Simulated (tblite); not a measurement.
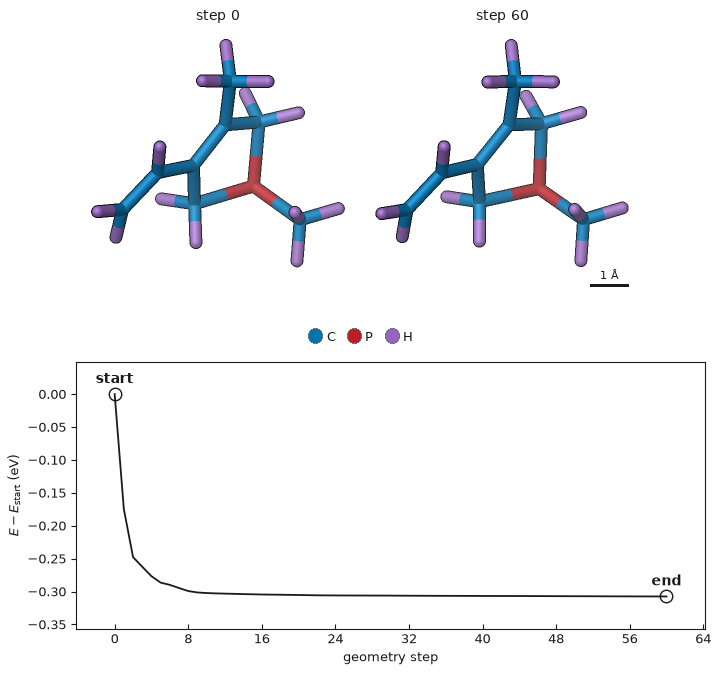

First and last geometry of a relaxation of C₈H₁₃P, with the history of the run. The picture is a stick view, seen at a tilt.

Theory: tblite, GFN2-xTB geometry optimisation, gas phase. 

What do the curves and the structures tell?

It converged. The largest move after the best rigid fit is that of an H atom, 0.14 Å. By element the largest moves are H 0.14 Å, P 0.13 Å, C 0.06 Å. Near-neighbour distances that change, for instance: C–P 1.813 → 1.864 Å, C–C 1.356 → 1.341 Å, C–C 1.490 → 1.503 Å, C–C 1.505 → 1.493 Å. Bond angles that change, for instance: C–P–C 98.2° → 89.8°, C–C–P 101.0° → 107.0°, P–C–H 112.6° → 109.1°. The energy falls by 0.307 eV in 60 geometry steps.

| step | E − E(0), eV |
| --- | --- |
| 0 | 0.0000 |
| 1 | -0.1748 |
| 2 | -0.2477 |
| 3 | -0.2623 |
| 4 | -0.2766 |
| 5 | -0.2864 |
| 6 | -0.2898 |
| 7 | -0.2946 |
| 8 | -0.2992 |
| 9 | -0.3013 |
| 10 | -0.3022 |
| 13 | -0.3034 |
| 15 | -0.3041 |
| 18 | -0.3048 |
| 21 | -0.3055 |
| 23 | -0.3058 |
| 26 | -0.3060 |
| 28 | -0.3060 |
| 31 | -0.3062 |
| 34 | -0.3064 |
| 36 | -0.3065 |
| 39 | -0.3066 |
| 42 | -0.3067 |
| 44 | -0.3068 |
| 47 | -0.3069 |
| 49 | -0.3070 |
| 52 | -0.3071 |
| 55 | -0.3073 |
| 57 | -0.3073 |
| 60 | -0.3074 |

Cost: the GFN2-xTB geometry optimisation behind this (22 atoms in its input) needed 0.5 s of wall time on one thread of Arm Neoverse V1, with a peak memory of 0.18 GiB. The host was shared with other jobs, which can slow a run.
